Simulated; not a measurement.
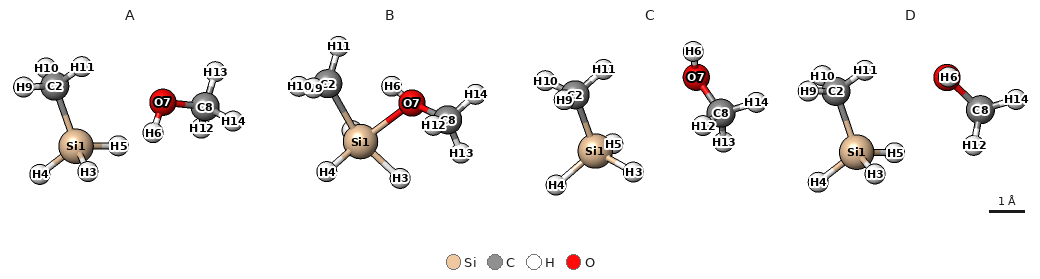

4 geometries from one relaxation of C$_{2}$H$_{10}$OSi (started from a transition state, displaced along its imaginary mode), in shuffled order. The picture is a ball-and-stick view, seen at a tilt.

Computed with an electronic-structure code, RKS PBE0-D4/def2-TZVP. (force threshold 0.005 eV/Å; at most 200 steps)

Put them in the order of the run, from the start to the converged end.

Answer. B, C, D, A. They are steps 0, 13, 55, 83, at +285.7 kJ/mol, +5.27 kJ/mol, +3.02 kJ/mol relative to the last. The energy falls by 285.7 kJ/mol in 73 accepted moves (83 points after the start). The largest force component goes from 17 to 0.0022 eV/Å. The line search rejected the trial steps at points 20, 21, 26, 28, 41, 42, 45, 46 and more of the run, counted from 0. The forces were under the threshold at step 39 (counted from 0), but the run went on from there. The largest moves after the best rigid fit, 2.39 Å, are those of H12 and H13. Largest moves by element: H 2.39 Å, O 1.28 Å, Si 0.73 Å, C 0.73 Å. Among the contacts that change: Si1–O7 1.971 → 3.311 Å, Si1–H6 2.050 → 3.041 Å, Si1–C2 2.055 → 1.866 Å, H6–O7 0.795 → 0.960 Å. Bonds break, among them: Si1–O7 (1.97 → 3.31 Å). Bond angles that change, for instance: C2–Si1–H3 157.3° → 111.2°, C2–Si1–H4 89.8° → 111.2°, Si1–C2–H11 128.6° → 109.5°. Among other motions, groups turn about O7–C8 by about 25°.

Run time: the PBE0-D4/def2-TZVP run behind this (14 atoms in its input) took 2 min of wall time on 8 threads of Arm Neoverse V2. The command was `dft run in.yaml --threads 8 --pin off --events-out ev --progress --plain --max-ram 19148MiB`. The host was shared, so the time is rough. The program was a development build.
